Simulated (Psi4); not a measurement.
## Single-point calculation of CH2F2

System: CH2F2, SMILES FCF.
Method: CASSCF/6-311+G**, RHF (Psi4 1.11).

The run did not end well. The geometry comes from this level: PBE0-D4/def2-TZVP.

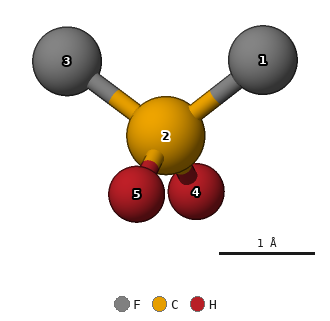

**Figure 1.** The input geometry (ball-and-stick view, seen at a tilt; atoms are numbered from 1 in the order of the input).

### Input file (run.py)
```python
import psi4

psi4.set_memory('1600 MB')
psi4.set_num_threads(1)
psi4.core.set_output_file('psi4.out', False)

geom = psi4.geometry("""
0 1
F     -2.02824305     0.36131564     1.31959575
C      0.01908623    -0.03193637    -0.15552446
F      2.06074634    -0.33863892     1.34775267
H     -0.26966392    -1.76292550    -1.24627438
H      0.31237173     1.63310132    -1.34378425
units bohr
symmetry c1
""")

options = {'puream': True, 'scf_type': 'df', 'restricted_docc': [10], 'active': [7], 'mcscf_type': 'df', 'mcscf_maxiter': 80, 'mcscf_r_convergence': 0.0001, 'mcscf_e_convergence': 1e-06, 'nat_orbs': True, 'num_roots': 2, 'avg_states': [0, 1]}
psi4.set_options(options)

e_tot, wfn = psi4.energy('casscf/6-311+G**', return_wfn=True)
print(f'total energy {e_tot:.8f} hartree = {e_tot * 27.211386:.5f} eV')
```

Machine: 1 thread of Intel Xeon @ 2.90GHz (Ice Lake), 16 GiB of memory available, shared host.

Launched with:
```bash
python run.py
```

### The program's output
```
=> Loading Basis Set <=

    Name: 6-311+G**
    Role: ORBITAL
    Keyword: BASIS

         ---------------------------------------------------------
                                   SCF
                              RHF Reference
                        1 Threads,   1525 MiB Core
         ---------------------------------------------------------

  ==> Geometry <==

    Molecular point group: c1
    Full point group: C1

    Geometry (in Bohr), charge = 0, multiplicity = 1:

       Center              X                  Y                   Z               Mass
    ------------   -----------------  -----------------  -----------------  -----------------
         F           -2.045346402337     0.362916314823     0.431371189521    18.998403162730
         C            0.001982877663    -0.030335695177    -1.043749020479    12.000000000000
         F            2.043642987663    -0.337038245177     0.459528109521    18.998403162730
         H           -0.286767272337    -1.761324825177    -2.134498940479     1.007825032230
         H            0.295268377663     1.634701994823    -2.232008810479     1.007825032230

  Running in c1 symmetry.

  Rotational constants: A =      1.66146  B =      0.35522  C =      0.31074 [cm^-1]
  Rotational constants: A =  49809.34451  B =  10649.09100  C =   9315.63596 [MHz]
  Nuclear repulsion =   77.468210557766199

  Charge       = 0
  Multiplicity = 1
  Electrons    = 26
  Nalpha       = 13
  Nbeta        = 13

  ==> Algorithm <==

  SCF Algorithm Type is DF.
  DIIS enabled.
  MOM disabled.
  Fractional occupation disabled.
  Guess Type is SAD.
  Energy threshold   = 1.00e-08
  Density threshold  = 1.00e-08
  Integral threshold = 1.00e-12

  ==> Primary Basis <==

  Basis Set: 6-311+G**
    Blend: 6-311+G**
    Number of shells: 38
    Number of basis functions: 78
    Number of Cartesian functions: 81
    Spherical Harmonics?: true
    Max angular momentum: 2

   => Loading Basis Set <=

    Name: (6-311+G** AUX)
    Role: JKFIT
    Keyword: DF_BASIS_SCF

  ==> Integral Setup <==

  DFHelper Memory: AOs need 0.019 GiB; user supplied 1.118 GiB.
  SCF_SUBTYPE=INCORE selected. In-core MEM_DF algorithm will be used.
  Using in-core AOs.

  ==> MemDFJK: Density-Fitted J/K Matrices <==

    J tasked:                   Yes
    K tasked:                   Yes
    wK tasked:                   No
    Memory [MiB]:              1144
    Algorithm:                 Core
    Schwarz Cutoff:           1E-12
    Mask sparsity (%):       0.7890
    Fitting Condition:        1E-10

   => Auxiliary Basis Set <=

  Basis Set: (6-311+G** AUX)
    Blend: HEAVY-AUG-CC-PVTZ-JKFIT
    Number of shells: 110
    Number of basis functions: 372
    Number of Cartesian functions: 463
    Spherical Harmonics?: true
    Max angular momentum: 4

  Minimum eigenvalue in the overlap matrix is 3.1319876165E-03.
  Reciprocal condition number of the overlap matrix is 4.4246252541E-04.
    Using symmetric orthogonalization.

  ==> Pre-Iterations <==

  SCF Guess: Superposition of Atomic Densities via on-the-fly atomic UHF (no occupation information).

   -------------------------
    Irrep   Nso     Nmo
   -------------------------
     A         78      78
   -------------------------
    Total      78      78
   -------------------------

  ==> Iterations <==

                           Total Energy        Delta E     RMS |[F,P]|

   @DF-RHF iter SAD:  -237.34988993098384   -2.37350e+02   0.00000e+00
   @DF-RHF iter   1:  -237.92570471213270   -5.75815e-01   4.48564e-03 DIIS/ADIIS
   @DF-RHF iter   2:  -237.96163932699827   -3.59346e-02   2.60221e-03 DIIS/ADIIS
   @DF-RHF iter   3:  -237.97281211417979   -1.11728e-02   3.76763e-04 DIIS/ADIIS
   @DF-RHF iter   4:  -237.97336026122369   -5.48147e-04   6.85425e-05 DIIS
   @DF-RHF iter   5:  -237.97338374426900   -2.34830e-05   2.05958e-05 DIIS
   @DF-RHF iter   6:  -237.97338611022172   -2.36595e-06   5.68148e-06 DIIS
   @DF-RHF iter   7:  -237.97338633338839   -2.23167e-07   1.03506e-06 DIIS
   @DF-RHF iter   8:  -237.97338634101777   -7.62938e-09   1.38794e-07 DIIS
   @DF-RHF iter   9:  -237.97338634111335   -9.55822e-11   1.60938e-08 DIIS
   @DF-RHF iter  10:  -237.97338634111480   -1.44951e-12   3.35748e-09 DIIS
  Energy and wave function converged.

  ==> Post-Iterations <==

    Orbital Energies [Eh]
    ---------------------

    Doubly Occupied:

       1A    -26.316120     2A    -26.316101     3A    -11.412799
       4A     -1.668869     5A     -1.606803     6A     -0.974930
       7A     -0.783396     8A     -0.775873     9A     -0.760920
      10A     -0.670508    11A     -0.635624    12A     -0.624910
      13A     -0.539120

    Virtual:

      14A      0.069515    15A      0.093159    16A      0.097110
      17A      0.102692    18A      0.256434    19A      0.266968
      20A      0.316394    21A      0.328352    22A      0.338849
      23A      0.344889    24A      0.376100    25A      0.382238
      26A      0.401654    27A      0.431220    28A      0.432138
      29A      0.531054    30A      0.617037    31A      0.665986
      32A      0.775405    33A      0.800243    34A      0.810433
      35A      1.095189    36A      1.258707    37A      1.338192
      38A      1.494748    39A      1.561578    40A      1.595997
      41A      1.608571    42A      1.671514    43A      1.696565
      44A      1.734619    45A      1.835040    46A      1.865740
      47A      1.964996    48A      2.068978    49A      2.147956
      50A      2.155867    51A      2.258053    52A      2.385340
      53A      2.692176    54A      2.752842    55A      2.792174
      56A      3.071594    57A      3.356614    58A      3.520927
      59A      3.849455    60A      4.196244    61A      4.207883
      62A      4.237838    63A      4.294529    64A      4.298754
      65A      4.502718    66A      4.619714    67A      4.632837
      68A      5.167880    69A      5.374827    70A      6.891395
      71A      6.903686    72A      6.931677    73A      6.977956
      74A      7.162999    75A      7.359362    76A     24.849124
      77A     68.725405    78A     68.751387

    Final Occupation by Irrep:
              A
    DOCC [    13 ]
    NA   [    13 ]
    NB   [    13 ]

  @DF-RHF Final Energy:  -237.97338634111480

   => Energetics <=

    Nuclear Repulsion Energy =             77.4682105577661986
    One-Electron Energy =                -484.7112500104702235
    Two-Electron Energy =                 169.2696531115892071
    Total Energy =                       -237.9733863411148036

Computation Completed

Properties will be evaluated at   0.000000,   0.000000,   0.000000 [a0]

Properties computed using the SCF density matrix

 Multipole Moments:

 ------------------------------------------------------------------------------------
     Multipole            Electronic (a.u.)      Nuclear  (a.u.)        Total (a.u.)
 ------------------------------------------------------------------------------------

 L = 1.  Multiply by 2.5417464519 to convert [e a0] to [Debye]
 Dipole X            :         -0.0033297            0.0050676            0.0017379
 Dipole Y            :          0.0488963           -0.0757344           -0.0268380
 Dipole Z            :          1.6881892           -2.6109082           -0.9227190
 Magnitude           :                                                    0.9231108

 ------------------------------------------------------------------------------------

	total time  =          1 seconds =       0.02 minutes
  Constructing Basis Sets for MCSCF...

   => Loading Basis Set <=

    Name: (6-311+G** AUX)
    Role: JKFIT
    Keyword: DF_BASIS_SCF

         ---------------------------------------------------------
                Multi-Configurational Self-Consistent Field
                            (a 'D E T C I' module)

         ---------------------------------------------------------

   ==> Parameters <==

    EX LEVEL       =        6      H0 BLOCKSIZE  =     1000
    VAL EX LEVEL   =        0      H0 GUESS SIZE =     1000
    H0COUPLINGSIZE =        0      H0 COUPLING   =       NO
    MAXITER        =       12      NUM PRINT     =       20
    NUM ROOTS      =        2      ICORE         =        1
    PRINT LVL      =        1      FCI           =      YES
    R CONV         = 1.00e-07      MIXED         =      YES
    E CONV         = 1.00e-06      MIXED4        =      YES
    R4S            =       NO      REPL OTF      =       NO
    DIAG METHOD    =      SEM      FOLLOW ROOT   =        0
    PRECONDITIONER = DAVIDSON      UPDATE        = DAVIDSON
    S              =   0.0000      Ms0           =      YES
    GUESS VECTOR   =  H0BLOCK      OPENTYPE      =     NONE
    COLLAPSE SIZE  =        1      HD AVG        = EVANGELISTI
    MAX NUM VECS   =       26      REF SYM       =     AUTO
    IOPEN        =       NO

    EX ALLOW       =  1  1  1  1  1  1
    STATE AVERAGE  =  0(0.50)  1(0.50)

   ==> CI Orbital and Space information <==

   ------------------------------------
               Space    Total     A
   ------------------------------------
                 Nso       78    78
                 Nmo       78    78
               Ndocc       13    13
               Nsocc        0     0
   ------------------------------------
               MCSCF Spaces
   ------------------------------------
         Frozen DOCC        0     0
     Restricted DOCC       10    10
              Active        7     7
     Restricted UOCC       61    61
         Frozen UOCC        0     0
   ------------------------------------

   ==> Setting up CI strings <==

    There are 35 alpha and 35 beta strings
    The CI space requires 1225 (1.22E+03) determinants and 1 blocks

   ==> Setting up DF-MCSCF integrals <==

  DFHelper Memory: AOs need 0.019 GiB; user supplied 1.192 GiB.
  SCF_SUBTYPE=INCORE selected. In-core MEM_DF algorithm will be used.
  Using in-core AOs.

  ==> MemDFJK: Density-Fitted J/K Matrices <==

    J tasked:                   Yes
    K tasked:                   Yes
    wK tasked:                   No
    Memory [MiB]:              1220
    Algorithm:                 Core
    Schwarz Cutoff:           1E-12
    Mask sparsity (%):       0.7890
    Fitting Condition:        1E-10

   => Auxiliary Basis Set <=

  Basis Set: (6-311+G** AUX)
    Blend: HEAVY-AUG-CC-PVTZ-JKFIT
    Number of shells: 110
    Number of basis functions: 372
    Number of Cartesian functions: 463
    Spherical Harmonics?: true
    Max angular momentum: 4

  DFHelper Memory: AOs need 0.019 GiB; user supplied 1.192 GiB.
  SCF_SUBTYPE=INCORE selected. In-core MEM_DF algorithm will be used.
  Using in-core AOs.

   ==> Starting DF-MCSCF iterations <==

           Iter         Total Energy       Delta E   Orb RMS    CI RMS  NCI NORB
(sem_iter): H0block_->H0b_diag[1][1] - H0block_->H0b_diag[2][1] = 0.701843 - -0.701843 = 1.403687 > 1.0E-8
   @DF-MCSCF  1:   -237.761152051187    2.1223e-01  9.25e-03  1.99e-07    2    1  Initial CI
      Warning! Maxstep = 1.13, scaling to 0.50
   @DF-MCSCF  2:   -237.775546251032   -1.4394e-02  3.04e-03  3.65e-06    8    1  TS
   @DF-MCSCF  3:   -237.781327616928   -5.7814e-03  1.21e-03  9.39e-07   10    1  TS
   @DF-MCSCF  4:   -237.784906323301   -3.5787e-03  8.72e-04  6.99e-07   10    1  TS, DIIS
   @DF-MCSCF  5:   -237.789673439347   -4.7671e-03  1.04e-03  4.12e-07   11    1  TS, DIIS
   @DF-MCSCF  6:   -237.785623946942    4.0495e-03  9.68e-04  3.76e-07   11    1  TS, DIIS
   @DF-MCSCF  7:   -237.785546747021    7.7200e-05  9.61e-04  5.08e-07    8    1  TS, DIIS
   @DF-MCSCF  8:   -237.785019946881    5.2680e-04  8.92e-04  4.86e-07   11    1  TS, DIIS
   @DF-MCSCF  9:   -237.784332210021    6.8774e-04  8.73e-04  7.20e-07   10    1  TS, DIIS
   @DF-MCSCF 10:   -237.786502050497   -2.1698e-03  8.99e-04  4.77e-07   11    1  TS, DIIS
   @DF-MCSCF 11:   -237.787804992134   -1.3029e-03  9.95e-04  5.55e-07    9    1  TS, DIIS
   @DF-MCSCF 12:   -237.790404249372   -2.5993e-03  1.41e-03  7.26e-07   10    1  TS, DIIS
   @DF-MCSCF 13:   -237.791057323460   -6.5307e-04  1.48e-03  5.63e-07   10    1  TS, DIIS
   @DF-MCSCF 14:   -237.792586210134   -1.5289e-03  1.76e-03  7.33e-07   11    1  TS, DIIS
   @DF-MCSCF 15:   -237.792610182397   -2.3972e-05  1.59e-03  1.49e-06    9    1  TS, DIIS
   @DF-MCSCF 16:   -237.789197269388    3.4129e-03  1.56e-03  1.11e-06   11    1  TS, DIIS
   @DF-MCSCF 17:   -237.782922048106    6.2752e-03  1.28e-03  5.60e-07   12    1  TS, DIIS
   @DF-MCSCF 18:   -237.789517274610   -6.5952e-03  2.00e-03  9.53e-07   12    1  TS, DIIS
   @DF-MCSCF 19:   -237.787711620200    1.8057e-03  1.62e-03  1.25e-06   12    1  TS, DIIS
   @DF-MCSCF 20:   -237.785156708413    2.5549e-03  1.71e-03  8.88e-07   12    1  TS, DIIS
   @DF-MCSCF 21:   -237.787737931141   -2.5812e-03  1.75e-03  0.00e+00   12    1  TS, DIIS
   @DF-MCSCF 22:   -237.785545079259    2.1929e-03  1.14e-03  0.00e+00   12    1  TS, DIIS
   @DF-MCSCF 23:   -237.792420212556   -6.8751e-03  9.94e-04  8.73e-07   12    1  TS, DIIS
   @DF-MCSCF 24:   -237.789675745879    2.7445e-03  1.10e-03  5.76e-07   11    1  TS, DIIS
   @DF-MCSCF 25:   -237.794680412124   -5.0047e-03  1.28e-03  7.60e-07   11    1  TS, DIIS
   @DF-MCSCF 26:   -237.795054613757   -3.7420e-04  1.53e-03  3.92e-07   11    1  TS, DIIS
   @DF-MCSCF 27:   -237.795409909361   -3.5530e-04  1.31e-03  8.13e-07   10    1  TS, DIIS
   @DF-MCSCF 28:   -237.797097265938   -1.6874e-03  1.20e-03  6.78e-07   12    1  TS, DIIS
   @DF-MCSCF 29:   -237.800305899149   -3.2086e-03  9.33e-04  0.00e+00   12    1  TS, DIIS
   @DF-MCSCF 30:   -237.801344624107   -1.0387e-03  8.44e-04  3.24e-07   12    1  TS, DIIS
   @DF-MCSCF 31:   -237.803226284855   -1.8817e-03  7.60e-04  0.00e+00   12    1  TS, DIIS
   @DF-MCSCF 32:   -237.803481752131   -2.5547e-04  6.52e-04  3.60e-07   12    1  TS, DIIS
   @DF-MCSCF 33:   -237.803115391419    3.6636e-04  6.56e-04  0.00e+00   12    1  TS, DIIS
   @DF-MCSCF 34:   -237.802634802395    4.8059e-04  6.72e-04  0.00e+00   12    1  TS, DIIS
   @DF-MCSCF 35:   -237.802594572636    4.0230e-05  6.55e-04  4.38e-07   12    1  TS, DIIS
   @DF-MCSCF 36:   -237.802491969311    1.0260e-04  6.64e-04  4.17e-07   12    1  TS, DIIS
   @DF-MCSCF 37:   -237.803019446550   -5.2748e-04  5.37e-04  4.20e-07   12    1  TS, DIIS
   @DF-MCSCF 38:   -237.802840691493    1.7876e-04  5.02e-04  3.03e-07   12    1  TS, DIIS
   @DF-MCSCF 39:   -237.802929394508   -8.8703e-05  4.08e-04  3.74e-07   12    1  TS, DIIS
   @DF-MCSCF 40:   -237.802643161648    2.8623e-04  4.95e-04  0.00e+00   12    1  TS, DIIS
   @DF-MCSCF 41:   -237.802918521169   -2.7536e-04  4.20e-04  1.95e-07   12    1  TS, DIIS
   @DF-MCSCF 42:   -237.802933124321   -1.4603e-05  4.26e-04  3.22e-07   11    1  TS, DIIS
   @DF-MCSCF 43:   -237.802882911311    5.0213e-05  4.42e-04  2.13e-07   12    1  TS, DIIS
   @DF-MCSCF 44:   -237.802857616717    2.5295e-05  4.25e-04  2.65e-07   12    1  TS, DIIS
   @DF-MCSCF 45:   -237.802846750515    1.0866e-05  4.26e-04  3.04e-07   12    1  TS, DIIS
   @DF-MCSCF 46:   -237.802898035252   -5.1285e-05  4.24e-04  2.93e-07   12    1  TS, DIIS
   @DF-MCSCF 47:   -237.802951092580   -5.3057e-05  3.97e-04  2.85e-07   11    1  TS, DIIS
   @DF-MCSCF 48:   -237.803013182207   -6.2090e-05  3.88e-04  1.90e-07   12    1  TS, DIIS
   @DF-MCSCF 49:   -237.803730674660   -7.1749e-04  4.12e-04  0.00e+00   12    1  TS, DIIS
   @DF-MCSCF 50:   -237.803922193743   -1.9152e-04  4.02e-04  0.00e+00   12    1  TS, DIIS
   @DF-MCSCF 51:   -237.803338190055    5.8400e-04  3.75e-04  0.00e+00   12    1  TS, DIIS
   @DF-MCSCF 52:   -237.803302642978    3.5547e-05  3.03e-04  2.47e-07   12    1  TS, DIIS
   @DF-MCSCF 53:   -237.803368019902   -6.5377e-05  2.86e-04  1.65e-07   12    1  TS, DIIS
   @DF-MCSCF 54:   -237.803623879179   -2.5586e-04  3.11e-04  0.00e+00   12    1  TS, DIIS
   @DF-MCSCF 55:   -237.803706669739   -8.2791e-05  3.61e-04  0.00e+00   12    1  TS, DIIS
   @DF-MCSCF 56:   -237.803533494102    1.7318e-04  3.50e-04  0.00e+00   12    1  TS, DIIS
   @DF-MCSCF 57:   -237.803459290703    7.4203e-05  3.68e-04  0.00e+00   12    1  TS, DIIS
   @DF-MCSCF 58:   -237.803480810415   -2.1520e-05  3.61e-04  0.00e+00   12    1  TS, DIIS
   @DF-MCSCF 59:   -237.803715837786   -2.3503e-04  3.55e-04  0.00e+00   12    1  TS, DIIS
   @DF-MCSCF 60:   -237.803492604237    2.2323e-04  3.81e-04  0.00e+00   12    1  TS, DIIS
   @DF-MCSCF 61:   -237.803498160905   -5.5567e-06  3.00e-04  0.00e+00   12    1  TS, DIIS
   @DF-MCSCF 62:   -237.803522762138   -2.4601e-05  3.47e-04  0.00e+00   12    1  TS, DIIS
   @DF-MCSCF 63:   -237.803438470932    8.4291e-05  2.92e-04  0.00e+00   12    1  TS, DIIS
   @DF-MCSCF 64:   -237.803354512068    8.3959e-05  2.51e-04  0.00e+00   12    1  TS, DIIS
   @DF-MCSCF 65:   -237.803270853662    8.3658e-05  2.18e-04  0.00e+00   12    1  TS, DIIS
   @DF-MCSCF 66:   -237.803154265339    1.1659e-04  2.56e-04  0.00e+00   12    1  TS, DIIS
   @DF-MCSCF 67:   -237.803169519793   -1.5254e-05  2.46e-04  0.00e+00   12    1  TS, DIIS
   @DF-MCSCF 68:   -237.803259235985   -8.9716e-05  4.18e-04  0.00e+00   12    1  TS, DIIS
   @DF-MCSCF 69:   -237.803103400740    1.5584e-04  3.65e-04  0.00e+00   12    1  TS, DIIS
   @DF-MCSCF 70:   -237.803345106105   -2.4171e-04  3.47e-04  0.00e+00   12    1  TS, DIIS
   @DF-MCSCF 71:   -237.803368231380   -2.3125e-05  3.55e-04  0.00e+00   12    1  TS, DIIS
   @DF-MCSCF 72:   -237.803453730143   -8.5499e-05  2.96e-04  0.00e+00   12    1  TS, DIIS
   @DF-MCSCF 73:   -237.803449935676    3.7945e-06  2.76e-04  0.00e+00   12    1  TS, DIIS
   @DF-MCSCF 74:   -237.803444735492    5.2002e-06  3.02e-04  1.43e-07   12    1  TS, DIIS
   @DF-MCSCF 75:   -237.803402726616    4.2009e-05  2.67e-04  1.99e-07   12    1  TS, DIIS
   @DF-MCSCF 76:   -237.803390476762    1.2250e-05  2.65e-04  1.67e-07   11    1  TS, DIIS
   @DF-MCSCF 77:   -237.803416376864   -2.5900e-05  3.48e-04  0.00e+00   12    1  TS, DIIS
   @DF-MCSCF 78:   -237.803402854163    1.3523e-05  2.64e-04  0.00e+00   12    1  TS, DIIS
   @DF-MCSCF 79:   -237.803541415388   -1.3856e-04  2.60e-04  0.00e+00   12    1  TS, DIIS
   @DF-MCSCF 80:   -237.803519528494    2.1887e-05  2.71e-04  0.00e+00   12    1  TS, DIIS
   @DF-MCSCF Final Energy: -237.803519528493553
```

### What the run reported

- outcome: not converged
- wall time: 40 s
- peak memory: 0.27 GiB

### What went wrong

The run did not converge: “psi4.driver.p4util.exceptions.PsiException: MCSCF: Iterations did not converge” Its last values are not results. The record of the run, not the program, notes: active space taken by orbital order; may be a local solution.
